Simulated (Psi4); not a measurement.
**[Te2]−: UPW6B95-D2/STO-3G**

What is the energy change on altering one bond length of [Te2]− at UPW6B95-D2/STO-3G? 

The calculation is run with Psi4 1.11.

1 further run of the same task is left out (it didn't finish).

## (1) The system as given

The species is [Te2]− (2 atoms), meant as a doublet with charge -1. Geometry: a GFN2-xTB relaxation, a rough one for these elements and not checked as a minimum.

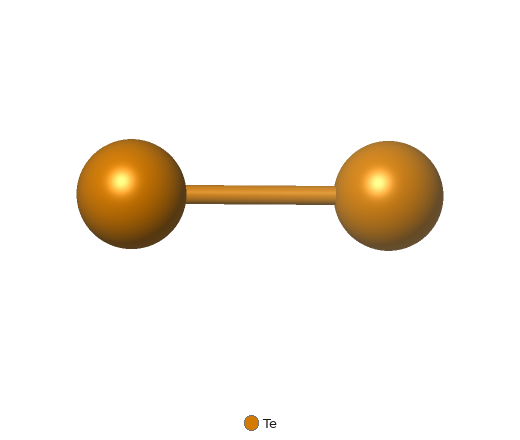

Viewed from a chosen angle; tellurium orange.

## (2) The harmonic vibrations at UPW6B95-D2/STO-3G

Input file te2.inp:

```
memory 1600 MB

molecule molecule1 {
  -1 2
  Te     1.004330     0.341480     0.859060
  Te    -1.004330    -0.341480    -0.859060
}

set basis STO-3G
set reference uks
set scf_type pk
set t 1000.0
set rotational_symmetry_number 2

frequencies('pw6b95-d2')
```

On the command line:

```bash
$ psi4 -i te2.inp -o te2.out -n 1
```

te2.out:

```text
[...]
  Running in d2h symmetry.
[...]
  Nuclear repulsion =  524.130898299942601
[...]
  Multiplicity = 2
[...]
  Nalpha       = 53
  Nbeta        = 52
[...]
    Number of basis functions: 54
[...]
   @UKS iter   1: -13102.73653311725138   -3.23669e+00   6.45376e-03 ADIIS/DIIS
[...]
  Running in c2h symmetry.
[...]
   @UKS iter   6: -13102.74198326065380   -3.27418e-11   2.35988e-09 DIIS
[...]
   @S^2 Observed:                7.501878940E-01
[...]
    Orbital Energies [Eh]
    ---------------------
    Alpha Occupied:
       1Bu  -1108.745321     1Ag  -1108.745320     2Bu  -164.681577
       2Ag  -164.681077     3Bu  -156.930648     3Ag  -156.930605
       4Ag  -156.930221     4Bu  -156.930208     1Bg  -156.929166
       1Au  -156.929153     5Bu   -31.324713     5Ag   -31.322845
       6Bu   -28.593353     6Ag   -28.592556     7Ag   -28.590913
       7Bu   -28.590659     2Bg   -28.587576     2Au   -28.587322
       8Bu   -20.133114     8Ag   -20.133102     9Ag   -20.132901
       9Bu   -20.132900     3Bg   -20.130678     3Au   -20.130678
       4Au   -20.129102     4Bg   -20.129102    10Bu   -20.128691
      10Ag   -20.128690    11Bu    -4.925416    11Ag    -4.925381
      12Ag    -3.720700    12Bu    -3.720321    13Ag    -3.712639
      13Bu    -3.712630     5Bg    -3.700712     5Au    -3.700709
[...]
  @UKS Final Energy: -13102.74198326065380
   => Energetics <=
    Nuclear Repulsion Energy =            524.1308945101454810
    One-Electron Energy =              -19143.5376676382766163
    Two-Electron Energy =                5769.3289647239826081
    DFT Exchange-Correlation Energy =    -252.6641194697966455
    Empirical Dispersion Energy =          -0.0000553867063833
    VV10 Nonlocal Energy =                  0.0000000000000000
    Total Energy =                     -13102.7419832606519776
[...]
 Multipole Moments:
 ------------------------------------------------------------------------------------
     Multipole            Electronic (a.u.)      Nuclear  (a.u.)        Total (a.u.)
 ------------------------------------------------------------------------------------
 L = 1.  Multiply by 2.5417464519 to convert [e a0] to [Debye]
 Dipole X            :          0.0000000            0.0000000            0.0000000
 Dipole Y            :          0.0000000            0.0000000            0.0000000
 Dipole Z            :          0.0000000            0.0000000            0.0000000
 Magnitude           :                                                    0.0000000
[...]
  -Total Gradient:
     Atom            X                  Y                   Z
    ------   -----------------  -----------------  -----------------
       1        0.013474098131     0.000000000000    -0.000001620328
       2       -0.013474098131     0.000000000000     0.000001620328
[...]
  ==> Harmonic Vibrational Analysis <==
[...]
  Freq [cm^-1]                 230.0248
[...]
  IR activ [km/mol]             0.0000
[...]
  Total E_0, Enthalpy at 0 [K]                                                       -13102.74145923 [Eh]
[...]
  Total H, Enthalpy at 1000.00 [K]                                                   -13102.72770376 [Eh]
[...]
  Total G, Gibbs energy at 1000.00 [K]                                               -13102.84632056 [Eh]
[...]
```

The script printed:

```text
Warning: used thermodynamics relations inappropriate for low-frequency modes: ['230.0248']
```

Run time: 17 s. Hardware: 1 thread of Intel Xeon 6975P-C (Granite Rapids), shared host; peak memory 0.31 GiB.

## (3) The distorted shape: the energy at UPW6B95-D2/STO-3G

Input file job.in:

```
memory 1.6 GB

molecule m {
  -1 2
  Te     1.807759     0.614652     1.546278
  Te    -1.004330    -0.341480    -0.859060
}

set reference uks
set scf_type pk
set t 1000.0

e_tot, wfn = energy('pw6b95-d2/STO-3G', return_wfn=True)
```

On the command line:

```bash
$ psi4 -i job.in -o job.out -n 1
```

job.out:

```text
[...]
  Running in d2h symmetry.
[...]
  Nuclear repulsion =  374.383878992204984
[...]
  Multiplicity = 2
[...]
  Nalpha       = 53
  Nbeta        = 52
[...]
    Number of basis functions: 54
[...]
   @UKS iter   1: -13102.62059556635722   -3.34218e+00   5.92229e-03 ADIIS/DIIS
[...]
   @UKS iter   5: -13102.62551001437532   -6.85941e-09   2.91552e-07 DIIS
[...]
   @S^2 Observed:                7.500509166E-01
[...]
    Orbital Energies [Eh]
    ---------------------
    Alpha Occupied:
       1B3u -1108.746334     1Ag  -1108.746334     2B3u -164.682844
       2Ag  -164.682735     3B3u -156.932155     3Ag  -156.932141
       1B1g -156.931668     1B2u -156.931666     1B2g -156.930659
       1B1u -156.930657     4B3u  -31.325969     4Ag   -31.325557
       5B3u  -28.595469     5Ag   -28.595193     2B1g  -28.593042
       2B2u  -28.593007     2B2g  -28.589855     2B1u  -28.589820
       6B3u  -20.135526     6Ag   -20.135526     3B1g  -20.135270
       3B2u  -20.135270     3B2g  -20.133148     3B1u  -20.133148
       1B3g  -20.131325     1Au   -20.131325     7B3u  -20.130967
       7Ag   -20.130967     8B3u   -4.928783     8Ag    -4.928780
       9B3u   -3.724329     9Ag    -3.724236     4B1g   -3.715949
       4B2u   -3.715936     4B2g   -3.704570     4B1u   -3.704559
[...]
  @UKS Final Energy: -13102.62551001437532
   => Energetics <=
    Nuclear Repulsion Energy =            374.3838789922049841
    One-Electron Energy =              -18843.7060977602886851
    Two-Electron Energy =                5619.3254056822433995
    DFT Exchange-Correlation Energy =    -252.6276302896351353
    Empirical Dispersion Energy =          -0.0010666389015891
    VV10 Nonlocal Energy =                  0.0000000000000000
    Total Energy =                     -13102.6255100143753225
[...]
 Multipole Moments:
 ------------------------------------------------------------------------------------
     Multipole            Electronic (a.u.)      Nuclear  (a.u.)        Total (a.u.)
 ------------------------------------------------------------------------------------
 L = 1.  Multiply by 2.5417464519 to convert [e a0] to [Debye]
 Dipole X            :          0.0000000            0.0000000            0.0000000
 Dipole Y            :          0.0000000            0.0000000            0.0000000
 Dipole Z            :          0.0000000            0.0000000            0.0000000
 Magnitude           :                                                    0.0000000
[...]
```

Wall time 2.3 s (1 thread of Intel Xeon 6975P-C (Granite Rapids), shared host); peak memory 0.28 GiB.

## (4) Summary of results

At UPW6B95-D2/STO-3G:

```
                                                            quantity             value
                                           first shape: total energy   -13102.74198 Eh
                                      first shape: dispersion energy      -0.15 kJ/mol
                                                   first shape: ⟨S²⟩             0.750
                                    first shape: harmonic wavenumber          230 cm⁻¹
                                      first shape: zero-point energy        1.4 kJ/mol
first shape: ideal-gas entropy at 1000 K (symmetry number 2 as used)  74.4 cal/(mol K)
                                       distorted shape: total energy   -13102.62551 Eh
                 distorted shape: HOMO energy (highest over α and β)           2.64 eV
                  distorted shape: LUMO energy (lowest over α and β)           3.93 eV
                                  distorted shape: dispersion energy      -2.80 kJ/mol
                                               distorted shape: ⟨S²⟩             0.750
 energy change with the Te1–Te2 bond stretched from 2.730 to 3.822 Å          3.169 eV
```

With the Te1–Te2 bond stretched from 2.730 to 3.822 Å the energy rises by 3.17 eV (306 kJ/mol). The first shape isn't relaxed at this level, so the change isn't measured from a minimum. The minimal basis adds a large error of its own. The one mode (first shape) is real. The vibrations (first shape) are taken at a shape not relaxed at this level, so they aren't the harmonic values of a minimum. Relativity is left out (first shape) although the molecule holds a heavy atom. The HOMO (distorted shape) lies at positive energy, 2.64 eV; only total energies tell whether the electron is bound. Relativity is left out (distorted shape) although the molecule holds a heavy atom.
